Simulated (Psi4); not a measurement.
# CH5O+ (SMILES C[OH2+]): CCSD(T)/def2-TZVP

Aim: the energy change on altering one bond length of CH5O+ at CCSD(T)/def2-TZVP, from 2 runs. 

Program for the calculation: Psi4 1.11.

1 further run of the same task is left out (it didn't finish).

## (1) The structure to begin with

CH5O+ has 7 atoms, charge +1, and is taken as a singlet. As SMILES, `C[OH2+]`. The shape is that of a PBE0-D4/def2-TZVP optimisation.

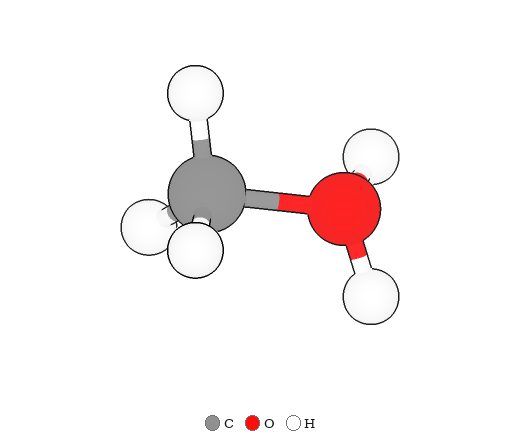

Viewed from a chosen angle; carbon grey, oxygen red, hydrogen white.

## (2) A single-point energy at CCSD(T)/def2-TZVP

Contents of ch5o.dat:

```
memory 1.6 GB

molecule geom {
  1 1
  C     -0.310200    -0.443600    -0.333100
  O      0.309300     0.508700     0.643200
  H     -0.013400    -1.429700     0.011600
  H     -1.380700    -0.292600    -0.230000
  H      0.059900    -0.210100    -1.328200
  H      0.058900     1.440400     0.510200
  H      1.276200     0.426900     0.726300
  symmetry c1
}

set globals {
  basis def2-TZVP
  reference rhf
  puream true
  e_convergence 1e-09
  d_convergence 1e-08
  scf_type pk
  num_frozen_docc 2
}

energy("ccsd(t)")
```

The run is started by

```bash
psi4 -n 1 ch5o.dat ch5o.out
```

ch5o.out:

```text
[...]
  Running in c1 symmetry.
[...]
  Nuclear repulsion =   46.000043756517087
[...]
  Multiplicity = 1
[...]
  Nalpha       = 9
  Nbeta        = 9
[...]
    Number of basis functions: 92
[...]
   @RHF iter   1:  -115.33870533621607   -1.70418e-01   3.28862e-03 DIIS/ADIIS
[...]
   @RHF iter  11:  -115.39812389323332   -2.00373e-12   2.18989e-09 DIIS
[...]
    Orbital Energies [Eh]
    ---------------------
    Doubly Occupied:
       1A    -20.944781     2A    -11.537196     3A     -1.743304
       4A     -1.222847     5A     -1.094190     6A     -0.970773
       7A     -0.919260     8A     -0.817703     9A     -0.791206
[...]
  @RHF Final Energy:  -115.39812389323332
   => Energetics <=
    Nuclear Repulsion Energy =             46.0000437565170870
    One-Electron Energy =                -242.7138185353992981
    Two-Electron Energy =                  81.3156508856489069
    Total Energy =                       -115.3981238932333184
[...]
 Multipole Moments:
 ------------------------------------------------------------------------------------
     Multipole            Electronic (a.u.)      Nuclear  (a.u.)        Total (a.u.)
 ------------------------------------------------------------------------------------
 L = 1.  Multiply by 2.5417464519 to convert [e a0] to [Debye]
 Dipole X            :          0.6498245           -0.1717733            0.4780512
 Dipole Y            :          0.9944238           -0.4488828            0.5455410
 Dipole Z            :          1.0027231           -1.1367621           -0.1340391
 Magnitude           :                                                    0.7376411
[...]
      * MP2 total energy                      = -115.803767987689184
[...]
      * CCSD total energy                     = -115.827824682096363
[...]
      * CCSD(T) total energy                  = -115.840476781815525
[...]
```

Run time: 30 s. Hardware: 1 thread of Intel Xeon Platinum 8259CL at 2.50GHz (Skylake/Cascade Lake), shared host; peak memory 0.91 GiB.

## (3) The distorted shape, same level

Contents of ch5o.xyz:

```xyz
7
CH5O
C     -0.793691    -0.402697    -0.374654
O     -0.174191     0.549603     0.601646
H     -0.496891    -1.388797    -0.029954
H     -1.864191    -0.251697    -0.271554
H     -0.423591    -0.169197    -1.369754
H     -0.424591     1.481303     0.468646
H      1.276200     0.426900     0.726300
```

Contents of run_ase.py:

```python
import numpy as np
from ase.calculators.psi4 import Psi4
from ase.io import read

atoms = read('ch5o.xyz')
calc = Psi4(atoms=atoms, method='ccsd(t)', basis='def2-TZVP', memory='1600MB', num_threads=1, charge=1, multiplicity=1, label='calc')
calc.psi4.set_options({'puream': True, 'e_convergence': 1e-09, 'd_convergence': 1e-08, 'scf_type': 'pk', 'num_frozen_docc': 2})
atoms.calc = calc

print(f'energy: {atoms.get_potential_energy():.6f} eV')
```

The run is started by

```bash
python run_ase.py
```

calc.dat:

```text
[...]
  Running in c1 symmetry.
[...]
  Nuclear repulsion =   44.174417254485078
[...]
  Multiplicity = 1
[...]
  Nalpha       = 9
  Nbeta        = 9
[...]
    Number of basis functions: 92
[...]
   @RHF iter   1:  -115.23174487052566   -3.79616e-01   3.36732e-03 DIIS/ADIIS
[...]
   @RHF iter  12:  -115.29987781279007   -2.67164e-12   4.36048e-09 DIIS
[...]
    Orbital Energies [Eh]
    ---------------------
    Doubly Occupied:
       1A    -20.925019     2A    -11.519217     3A     -1.664754
       4A     -1.189229     5A     -0.989876     6A     -0.904379
       7A     -0.882445     8A     -0.788700     9A     -0.760377
[...]
  @RHF Final Energy:  -115.29987781279007
   => Energetics <=
    Nuclear Repulsion Energy =             44.1744172544850784
    One-Electron Energy =                -239.7005996978014650
    Two-Electron Energy =                  80.2263046305263003
    Total Energy =                       -115.2998778127900721
[...]
 Multipole Moments:
 ------------------------------------------------------------------------------------
     Multipole            Electronic (a.u.)      Nuclear  (a.u.)        Total (a.u.)
 ------------------------------------------------------------------------------------
 L = 1.  Multiply by 2.5417464519 to convert [e a0] to [Debye]
 Dipole X            :          0.8662165            0.2122724            1.0784889
 Dipole Y            :          1.0051283           -0.4813728            0.5237556
 Dipole Z            :          1.0774404           -1.1037550           -0.0263147
 Magnitude           :                                                    1.1992292
[...]
      * MP2 total energy                      = -115.723841474579658
[...]
      * CCSD total energy                     = -115.745403563329603
[...]
      * CCSD(T) total energy                  = -115.760508702459347
```

On the terminal:

```text
energy: -3150.003889 eV
```

It took 31 s on 1 thread of Intel Xeon Platinum 8259CL at 2.50GHz (Skylake/Cascade Lake), shared host; peak memory 0.93 GiB.

## (4) Outcome

At CCSD(T)/def2-TZVP, 2 core orbitals frozen:

```
                                                         quantity          value
                                        first shape: total energy  -115.84048 Eh
                 first shape: HOMO energy (Hartree–Fock orbitals)      -21.53 eV
                 first shape: LUMO energy (Hartree–Fock orbitals)       -3.10 eV
               first shape: HOMO–LUMO gap (Hartree–Fock orbitals)       18.43 eV
         first shape: correlation energy (2 core orbitals frozen)     -442.4 mEh
                                      first shape: (T) correction     -12.65 mEh
                                       first shape: T1 diagnostic          0.008
                                    distorted shape: total energy  -115.76051 Eh
             distorted shape: HOMO energy (Hartree–Fock orbitals)      -20.69 eV
             distorted shape: LUMO energy (Hartree–Fock orbitals)       -5.82 eV
           distorted shape: HOMO–LUMO gap (Hartree–Fock orbitals)       14.88 eV
     distorted shape: correlation energy (2 core orbitals frozen)     -460.6 mEh
                                  distorted shape: (T) correction     -15.11 mEh
                                   distorted shape: T1 diagnostic          0.013
energy change with the O2–H7 bond stretched from 0.974 to 1.461 Å       2.176 eV
```

**Reading.** With the O2–H7 bond stretched from 0.974 to 1.461 Å the energy rises by 2.18 eV (210 kJ/mol). The first shape isn't relaxed at this level, so the change isn't measured from a minimum. The triples (first shape) make up 2.9 % of the correlation energy. The triples (distorted shape) make up 3.3 % of the correlation energy.
